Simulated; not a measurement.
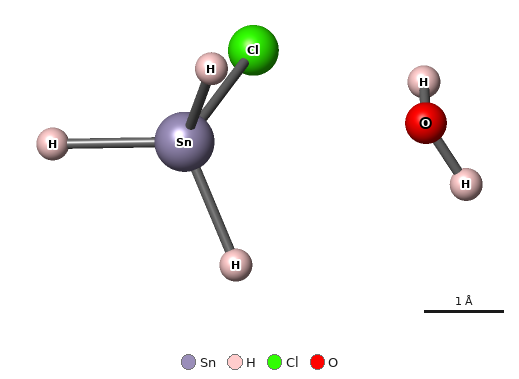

Figure 1. The starting structure (ball-and-stick view, seen at a tilt). Sticks mark near contacts. Bond lengths as drawn: Cl–Sn 2.37 Å, H–O 0.96 to 0.97 Å and H–Sn 1.70 to 1.71 Å.

## Nudged elastic band, with input and output: SnH₅ClO

The run: nudged elastic band of SnH₅ClO. Method and program: RKS PBE0/def2-mTZVP.

It belongs to a series of runs on one base structure; here: band between the two ends.

## The program's output
```
Engine: dft, aarch64-unknown-linux-gnu
Functional definition: PBE0
  parameter a = 0.25
  parameter kappa = 0.804
  parameter beta = 0.06672455060314922
  exchange = (1 - a)*pbe_x(kappa = kappa, mu = beta*pi^2/3) + a*exact_x
  correlation = pbe_c(beta = beta)
1103 factors; integrals over basis functions are off by at most 4.0e-4 eV
mean field evaluation 1: about -20473.7093 eV, gradient 5.1e1 eV
mean field evaluation 2: about -20467.7108 eV, gradient 7.7e1 eV
mean field evaluation 4: about -20477.9033 eV, gradient 2.6e0 eV
mean field evaluation 8: about -20477.9589 eV, gradient 9.3e-2 eV
mean field evaluation 16: about -20477.9589 eV, gradient 7.7e-6 eV
mean field -20477.95890479 eV, -752.5511092920 hartree, gradient 7.7e-6 eV, S^2 0.000000; 0 other end points of the search recorded, 0 dependent functions left out
the calculation of the forces begins
reference -20477.95893946 eV, -752.5511105661 hartree; 26, 26 occupied and 71, 71 virtual orbitals, 1103 factors
1103 factors; integrals over basis functions are off by at most 1.3e-3 eV
mean field evaluation 32: about -20477.7119 eV, gradient 3.5e-5 eV
mean field -20477.71186600 eV, -752.5420307838 hartree, gradient 3.5e-5 eV, S^2 0.000000; 0 other end points of the search recorded, 0 dependent functions left out
[... from here on the field's lines of each further geometry are left out, up to the last ...]
NEB iter   1: max|band force component| = 6.093e1 eV/Å  barrier→ = 8.6870 eV  barrier← = 8.4400 eV  Δτ_max = 0.2000 Å  (184 SCF iters)
NEB iter   2: max|band force component| = 1.090e1 eV/Å  barrier→ = 2.8057 eV  barrier← = 2.5587 eV  Δτ_max = 0.2000 Å  (146 SCF iters)
NEB iter   3: max|band force component| = 5.919e0 eV/Å  barrier→ = 2.0783 eV  barrier← = 1.8313 eV  Δτ_max = 0.2000 Å  (151 SCF iters)
NEB iter   4: max|band force component| = 3.358e0 eV/Å  barrier→ = 1.7289 eV  barrier← = 1.4819 eV  Δτ_max = 0.2000 Å  (144 SCF iters)
NEB iter   5: max|band force component| = 8.383e-1 eV/Å  barrier→ = 1.4985 eV  barrier← = 1.2514 eV  Δτ_max = 0.1981 Å  (144 SCF iters)
NEB iter   6: max|band force component| = 1.432e0 eV/Å  barrier→ = 1.4728 eV  barrier← = 1.2258 eV  Δτ_max = 0.1039 Å  (155 SCF iters)
NEB iter   7: max|band force component| = 1.245e0 eV/Å  barrier→ = 1.3568 eV  barrier← = 1.1098 eV  Δτ_max = 0.0967 Å  (149 SCF iters)
NEB iter   8: max|band force component| = 9.201e-1 eV/Å  barrier→ = 1.2470 eV  barrier← = 1.0000 eV  Δτ_max = 0.1015 Å  (147 SCF iters)
NEB iter   9: max|band force component| = 6.239e-1 eV/Å  barrier→ = 1.2010 eV  barrier← = 0.9539 eV  Δτ_max = 0.1015 Å  (147 SCF iters)
NEB iter  10: max|band force component| = 7.303e-1 eV/Å  barrier→ = 1.1693 eV  barrier← = 0.9222 eV  CI = image 3  Δτ_max = 0.1007 Å  (146 SCF iters)
NEB iter  11: max|band force component| = 6.359e-1 eV/Å  barrier→ = 1.1038 eV  barrier← = 0.8568 eV  CI = image 3  Δτ_max = 0.0994 Å  (140 SCF iters)
NEB iter  12: max|band force component| = 6.231e-1 eV/Å  barrier→ = 1.0608 eV  barrier← = 0.8137 eV  CI = image 3  Δτ_max = 0.1976 Å  (140 SCF iters)
NEB iter  13: max|band force component| = 9.653e-1 eV/Å  barrier→ = 1.0180 eV  barrier← = 0.7710 eV  CI = image 3  Δτ_max = 0.1977 Å  (148 SCF iters)
NEB iter  14: max|band force component| = 1.526e0 eV/Å  barrier→ = 1.0751 eV  barrier← = 0.8281 eV  CI = image 3  Δτ_max = 0.1996 Å  (137 SCF iters)
NEB iter  15: max|band force component| = 1.970e0 eV/Å  barrier→ = 1.2379 eV  barrier← = 0.9908 eV  CI = image 3  Δτ_max = 0.2000 Å  (145 SCF iters)
NEB iter  16: max|band force component| = 2.030e0 eV/Å  barrier→ = 1.4567 eV  barrier← = 1.2097 eV  CI = image 3  Δτ_max = 0.2000 Å  (144 SCF iters)
NEB iter  17: max|band force component| = 1.634e0 eV/Å  barrier→ = 1.6375 eV  barrier← = 1.3905 eV  CI = image 3  Δτ_max = 0.2000 Å  (144 SCF iters)
NEB iter  18: max|band force component| = 1.060e0 eV/Å  barrier→ = 1.7193 eV  barrier← = 1.4723 eV  CI = image 3  Δτ_max = 0.1995 Å  (144 SCF iters)
NEB iter  19: max|band force component| = 6.796e-1 eV/Å  barrier→ = 1.7224 eV  barrier← = 1.4754 eV  CI = image 3  Δτ_max = 0.2000 Å  (145 SCF iters)
NEB iter  20: max|band force component| = 2.287e0 eV/Å  barrier→ = 1.7095 eV  barrier← = 1.4625 eV  CI = image 3  Δτ_max = 0.1049 Å  (144 SCF iters)
NEB iter  21: max|band force component| = 3.304e-1 eV/Å  barrier→ = 1.6882 eV  barrier← = 1.4412 eV  CI = image 3  Δτ_max = 0.2000 Å  (149 SCF iters)
NEB iter  22: max|band force component| = 6.644e-1 eV/Å  barrier→ = 1.6665 eV  barrier← = 1.4194 eV  CI = image 3  Δτ_max = 0.1003 Å  (145 SCF iters)
NEB iter  23: max|band force component| = 4.336e-1 eV/Å  barrier→ = 1.6389 eV  barrier← = 1.3919 eV  CI = image 3  Δτ_max = 0.0998 Å  (147 SCF iters)
NEB iter  24: max|band force component| = 2.044e-1 eV/Å  barrier→ = 1.6310 eV  barrier← = 1.3839 eV  CI = image 3  Δτ_max = 0.1444 Å  (147 SCF iters)
NEB iter  25: max|band force component| = 1.886e-1 eV/Å  barrier→ = 1.6270 eV  barrier← = 1.3799 eV  CI = image 3  Δτ_max = 0.1895 Å  (142 SCF iters)
NEB iter  26: max|band force component| = 2.037e-1 eV/Å  barrier→ = 1.6234 eV  barrier← = 1.3763 eV  CI = image 3  Δτ_max = 0.0964 Å  (148 SCF iters)
NEB iter  27: max|band force component| = 2.678e-1 eV/Å  barrier→ = 1.6210 eV  barrier← = 1.3740 eV  CI = image 3  Δτ_max = 0.0485 Å  (149 SCF iters)
NEB iter  28: max|band force component| = 2.745e-1 eV/Å  barrier→ = 1.6190 eV  barrier← = 1.3720 eV  CI = image 3  Δτ_max = 0.0482 Å  (150 SCF iters)
NEB iter  29: max|band force component| = 2.348e-1 eV/Å  barrier→ = 1.6178 eV  barrier← = 1.3708 eV  CI = image 3  Δτ_max = 0.0481 Å  (143 SCF iters)
NEB iter  30: max|band force component| = 1.303e-1 eV/Å  barrier→ = 1.6173 eV  barrier← = 1.3703 eV  CI = image 3  Δτ_max = 0.0934 Å  (143 SCF iters)
NEB iter  31: max|band force component| = 1.412e-1 eV/Å  barrier→ = 1.6176 eV  barrier← = 1.3706 eV  CI = image 3  Δτ_max = 0.0490 Å  (143 SCF iters)
NEB iter  32: max|band force component| = 8.847e-2 eV/Å  barrier→ = 1.6172 eV  barrier← = 1.3702 eV  CI = image 3  Δτ_max = 0.0486 Å  (143 SCF iters)
NEB iter  33: max|band force component| = 1.158e-1 eV/Å  barrier→ = 1.6172 eV  barrier← = 1.3701 eV  CI = image 3  Δτ_max = 0.0243 Å  (136 SCF iters)
NEB iter  34: max|band force component| = 6.980e-2 eV/Å  barrier→ = 1.6172 eV  barrier← = 1.3701 eV  CI = image 3  Δτ_max = 0.0241 Å  (137 SCF iters)
NEB iter  35: max|band force component| = 2.019e-1 eV/Å  barrier→ = 1.6172 eV  barrier← = 1.3701 eV  CI = image 3  Δτ_max = 0.0122 Å  (129 SCF iters)
NEB iter  36: max|band force component| = 6.904e-2 eV/Å  barrier→ = 1.6172 eV  barrier← = 1.3701 eV  CI = image 3  Δτ_max = 0.0242 Å  (120 SCF iters)
NEB iter  37: max|band force component| = 5.610e-2 eV/Å  barrier→ = 1.6172 eV  barrier← = 1.3701 eV  CI = image 3  Δτ_max = 0.0479 Å  (129 SCF iters)
NEB iter  38: max|band force component| = 5.593e-2 eV/Å  barrier→ = 1.6171 eV  barrier← = 1.3701 eV  CI = image 3  Δτ_max = 0.0477 Å  (128 SCF iters)
NEB iter  39: max|band force component| = 7.050e-2 eV/Å  barrier→ = 1.6171 eV  barrier← = 1.3701 eV  CI = image 3  Δτ_max = 0.0241 Å  (121 SCF iters)
NEB iter  40: max|band force component| = 5.651e-2 eV/Å  barrier→ = 1.6171 eV  barrier← = 1.3701 eV  CI = image 3  Δτ_max = 0.0241 Å  (120 SCF iters)
the calculation of the forces begins
reference -20477.70903662 eV, -752.5419268060 hartree; 26, 26 occupied and 71, 71 virtual orbitals, 1103 factors
1103 factors; integrals over basis functions are off by at most 5.7e-4 eV
mean field evaluation 1536: about -20476.3416 eV, gradient 2.7e-1 eV
mean field -20476.34175582 eV, -752.4916801636 hartree, gradient 1.5e-5 eV, S^2 0.000000; 1 other end points of the search recorded, 0 dependent functions left out
the calculation of the forces begins
reference -20476.34179071 eV, -752.4916814455 hartree; 26, 26 occupied and 71, 71 virtual orbitals, 1103 factors
NEB iter  41: max|band force component| = 3.985e-2 eV/Å  barrier→ = 1.6171 eV  barrier← = 1.3701 eV  CI = image 3  Δτ_max = 0.0000 Å  (245 SCF iters)
```

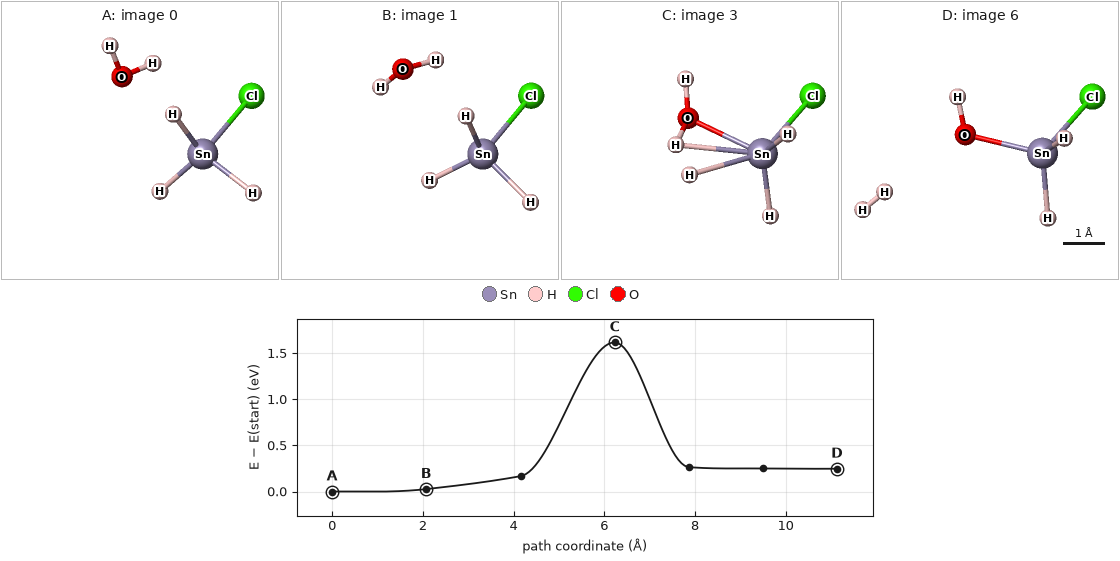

Figure 2. Images of the last band (counted from 0; ball-and-stick, seen at a tilt) above the energy along the path; the line is a cubic interpolation that uses the forces. The highest image is number 3, 1.617 eV above the start and 1.370 eV above the end (the climbing image); the end lies 0.247 eV above the start. The path is 11.14 Å long. The band converged in 41 iterations.

```
Total energy: -20476.34179071 eV, -752.4916814455 hartree
Atom 0 at     0.111941     0.187232    -0.072601 Å, force     0.000404     0.000070    -0.000746 eV/Å
Atom 1 at     0.896474    -0.383805     1.804504 Å, force    -0.000132     0.000160     0.000023 eV/Å
Atom 2 at     1.543951    -0.373631    -0.794057 Å, force     0.000087    -0.000282     0.000311 eV/Å
Atom 3 at    -0.513457     1.865750    -1.647132 Å, force    -0.000313    -0.000071     0.000234 eV/Å
Atom 4 at    -1.302966    -0.725523     0.116257 Å, force    -0.000076     0.000101     0.000004 eV/Å
Atom 5 at     0.257409     1.653536     1.466099 Å, force     0.000579     0.000450     0.000362 eV/Å
Atom 6 at     0.836846     2.409424     1.289350 Å, force    -0.000416     0.000235    -0.000191 eV/Å
Atom 7 at     0.761802     0.659917     1.935681 Å, force    -0.000133    -0.000663     0.000001 eV/Å
Dipole moment:     0.306433    -0.192896     0.232580 e Å
this run last wrote the band of iteration 41 to [file]
```

## The last band as extended XYZ (Å, eV, eV/Å)
```
8
Properties=species:S:1:pos:R:3:forces:R:3 image=0 energy=-20477.95890
Sn   -0.0272   -0.4294    0.0116    0.0015  -0.0114   0.0035
H    -0.2209   -0.7892    1.6596    0.0002   0.0021  -0.0032
H     1.5625   -0.1263   -0.5111    0.0021   0.0005  -0.0025
Cl   -1.2983    1.5243   -0.4365   -0.0037   0.0073  -0.0003
H    -0.7905   -1.5922   -0.9866   -0.0002   0.0000   0.0012
O     1.1023    1.9190    1.6889   -0.0012   0.0021  -0.0016
H     1.8928    2.3469    1.3419   -0.0006   0.0008   0.0036
H     0.3714    2.4398    1.3302    0.0018  -0.0014  -0.0007
8
Properties=species:S:1:pos:R:3:forces:R:3 image=1 energy=-20477.93274
Sn    0.0157   -0.4272   -0.1161   -0.0104   0.0290  -0.0184
H    -0.1462   -0.4828    1.5727   -0.0422  -0.0277   0.0147
H     1.6069   -0.5615   -0.6979    0.0051   0.0113   0.0224
Cl   -0.7851    1.6754   -0.8642   -0.0348   0.0206   0.0138
H    -1.0642   -1.5028   -0.8893    0.0279  -0.0340  -0.0108
O     1.3126    2.0142    1.5689    0.0164  -0.0016  -0.0019
H     0.6830    2.5375    1.0552    0.0270  -0.0091  -0.0186
H     0.9693    2.0402    2.4687    0.0110   0.0116  -0.0013
8
Properties=species:S:1:pos:R:3:forces:R:3 image=2 energy=-20477.79227
Sn    0.1524   -0.3867   -0.2642    0.0138  -0.0618  -0.0023
H     0.7819   -0.3142    1.3161    0.0068   0.0179  -0.0506
H     1.3108   -1.0241   -1.3335   -0.0300  -0.0867  -0.0822
Cl   -0.1762    1.8012   -1.0953    0.0470  -0.0100   0.0553
H    -1.3790   -1.1202   -0.3044   -0.0172  -0.0226  -0.0516
O     0.3529    2.1948    2.1931    0.0316   0.0455   0.0342
H     0.4379    2.5318    1.2917   -0.0683   0.0310   0.0241
H     1.1113    1.6101    2.2947    0.0163   0.0868   0.0731
8
Properties=species:S:1:pos:R:3:forces:R:3 image=3 energy=-20476.34176
Sn    0.1119    0.1872   -0.0726    0.0004   0.0001  -0.0007
H     0.8965   -0.3838    1.8045   -0.0001   0.0002   0.0000
H     1.5440   -0.3736   -0.7941    0.0001  -0.0003   0.0003
Cl   -0.5135    1.8658   -1.6471   -0.0003  -0.0001   0.0002
H    -1.3030   -0.7255    0.1163   -0.0001   0.0001   0.0000
O     0.2574    1.6535    1.4661    0.0006   0.0004   0.0004
H     0.8368    2.4094    1.2893   -0.0004   0.0002  -0.0002
H     0.7618    0.6599    1.9357   -0.0001  -0.0007   0.0000
8
Properties=species:S:1:pos:R:3:forces:R:3 image=4 energy=-20477.69441
Sn    0.0527    0.5247   -0.3128   -0.0017   0.0141  -0.0101
H     0.7206   -0.7207    2.7102    0.0043  -0.0181   0.0278
H     1.4392   -0.4458   -0.5192   -0.0006   0.0099   0.0009
Cl   -0.2402    1.6511   -2.3509   -0.0042  -0.0016  -0.0193
H    -1.4042   -0.2411    0.1024    0.0029   0.0091  -0.0001
O     0.3287    1.9201    1.0485   -0.0004   0.0054  -0.0114
H     0.9783    2.5825    0.7868   -0.0032   0.0072  -0.0125
H     0.7170    0.0222    2.6333    0.0029  -0.0261   0.0248
8
Properties=species:S:1:pos:R:3:forces:R:3 image=5 energy=-20477.70900
Sn    0.1755    0.4346   -0.6408    0.0013   0.0015  -0.0067
H     0.3657   -0.2675    3.7104   -0.0005  -0.0019   0.0063
H     1.6008   -0.3518   -1.1480   -0.0004  -0.0018   0.0016
Cl   -0.4480    1.8218   -2.4280   -0.0020   0.0030  -0.0004
H    -1.1588   -0.5152   -0.1970    0.0019  -0.0008  -0.0002
O     0.5124    1.5995    0.9080   -0.0016  -0.0021   0.0020
H     1.1202    2.3236    0.7189    0.0005  -0.0016  -0.0005
H     0.4242    0.2479    3.1746    0.0008   0.0037  -0.0021
8
Properties=species:S:1:pos:R:3:forces:R:3 image=6 energy=-20477.71187
Sn    0.3592    0.2894   -0.8041    0.0003   0.0013  -0.0013
H    -0.1034    0.4116    4.0428    0.0082   0.0084  -0.0232
H     1.7600    0.0126   -1.7365   -0.0031  -0.0007   0.0025
Cl   -0.9557    1.7706   -2.0628    0.0012  -0.0027   0.0015
H    -0.5949   -1.0418   -0.3588    0.0036   0.0061  -0.0031
O     0.7957    1.1898    0.8893    0.0033   0.0064   0.0059
H     1.2262    2.0447    0.7725   -0.0059  -0.0102  -0.0053
H     0.1049    0.6161    3.3557   -0.0077  -0.0086   0.0229
```

This output came from the following input.

## Input file
```yaml
crystal:
  periodic: [false, false, false]
  atoms:
    - { symbol: Sn, position_ang: [-0.027196, -0.42941, 0.011586] }
    - { symbol: H, position_ang: [-0.220927, -0.789168, 1.65958] }
    - { symbol: H, position_ang: [1.562454, -0.126338, -0.511062] }
    - { symbol: Cl, position_ang: [-1.298328, 1.524279, -0.436472] }
    - { symbol: H, position_ang: [-0.790462, -1.592163, -0.986631] }
    - { symbol: O, position_ang: [1.102256, 1.918995, 1.688939] }
    - { symbol: H, position_ang: [1.892822, 2.346915, 1.341939] }
    - { symbol: H, position_ang: [0.371381, 2.43979, 1.330222] }
basis:
  gaussian: { orbitals: def2-mTZVP }
hamiltonian:
  xc: pbe0
neb:
  order_check: false
  images: 5
  f_tol: 0.05
  max_iterations: 60
  final_atoms:
    - { symbol: Sn, position_ang: [0.3591875, 0.28938855, -0.80408618] }
    - { symbol: H, position_ang: [-0.10343216, 0.41157683, 4.04281594] }
    - { symbol: H, position_ang: [1.76003484, 0.01260212, -1.73649153] }
    - { symbol: Cl, position_ang: [-0.95571998, 1.770554, -2.06284414] }
    - { symbol: H, position_ang: [-0.59490642, -1.04179213, -0.35880324] }
    - { symbol: O, position_ang: [0.79574766, 1.1897932, 0.88933197] }
    - { symbol: H, position_ang: [1.22619535, 2.04471497, 0.77250382] }
    - { symbol: H, position_ang: [0.10489321, 0.61606246, 3.35567437] }
  initial_path:
    images:
      - { positions_ang: [[-0.027196, -0.42941, 0.011586], [-0.220927, -0.789168, 1.65958], [1.562454, -0.126338, -0.511062], [-1.298328, 1.524279, -0.436472], [-0.790462, -1.592163, -0.986631], [1.102256, 1.918995, 1.688939], [1.892822, 2.346915, 1.341939], [0.371381, 2.43979, 1.330222]] }
      - { positions_ang: [[-0.00158419, -0.28924418, 0.00201846], [-0.13533242, -0.54483453, 1.79715454], [1.60508334, -0.04531654, -0.53504571], [-1.26977415, 1.64713368, -0.55269975], [-0.74913061, -1.55081286, -0.86922163], [0.98638862, 1.94540942, 1.37453469], [1.7791147, 2.18707345, 1.34535667], [0.37723473, 1.94349156, 1.53600374]] }
      - { positions_ang: [[0.02402761, -0.14907837, -0.00754909], [-0.04973785, -0.30050106, 1.93472908], [1.64771267, 0.03570493, -0.55902943], [-1.24122031, 1.76998837, -0.6689275], [-0.70779923, -1.50946272, -0.75181226], [0.87052124, 1.97182383, 1.06013038], [1.6654074, 2.0272319, 1.34877434], [0.38308846, 1.44719311, 1.74178548]] }
      - { positions_ang: [[0.04963942, -0.00891255, -0.01711663], [0.03585673, -0.05616759, 2.07230363], [1.69034201, 0.11672639, -0.58301314], [-1.21266646, 1.89284305, -0.78515524], [-0.66646784, -1.46811257, -0.6344029], [0.75465386, 1.99823825, 0.74572606], [1.55170011, 1.86739035, 1.352192], [0.38894219, 0.95089467, 1.94756722]] }
      - { positions_ang: [[0.15282211, 0.09052115, -0.27943981], [-0.0105729, 0.09974722, 2.72914106], [1.71357295, 0.0820183, -0.96750594], [-1.12701763, 1.85208004, -1.21105154], [-0.64261404, -1.32600576, -0.54253635], [0.76835179, 1.72875657, 0.7935947], [1.44319852, 1.92649856, 1.15896261], [0.2942592, 0.83928393, 2.41693627]] }
      - { positions_ang: [[0.25600481, 0.18995485, -0.541763], [-0.05700253, 0.25566203, 3.3859785], [1.7368039, 0.04731021, -1.35199873], [-1.0413688, 1.81131702, -1.63694784], [-0.61876023, -1.18389894, -0.45066979], [0.78204972, 1.45927488, 0.84146333], [1.33469693, 1.98560676, 0.96573322], [0.1995762, 0.7276732, 2.88630532]] }
      - { positions_ang: [[0.3591875, 0.28938855, -0.80408618], [-0.10343216, 0.41157683, 4.04281594], [1.76003484, 0.01260212, -1.73649153], [-0.95571998, 1.770554, -2.06284414], [-0.59490642, -1.04179213, -0.35880324], [0.79574766, 1.1897932, 0.88933197], [1.22619535, 2.04471497, 0.77250382], [0.10489321, 0.61606246, 3.35567437]] }
```

Launched with:
```bash
dft run input.yaml --threads 2 --pin off --max-ram 3072MiB --backend cpu --events-out ev --progress --plain --runs-dir out
```

## Results in brief

| quantity | value |
| --- | --- |
| outcome | converged |
| highest image above the start | 1.617 eV |
| highest image above the end | 1.370 eV |
| hardware | 2 threads of Arm Neoverse V2, 24 GiB of memory available, shared host |
| wall time | 7.7 min (CPU time 14 min) |
| peak memory | 0.22 GiB |

Whether the highest image is a saddle point, and of what order, was not checked.
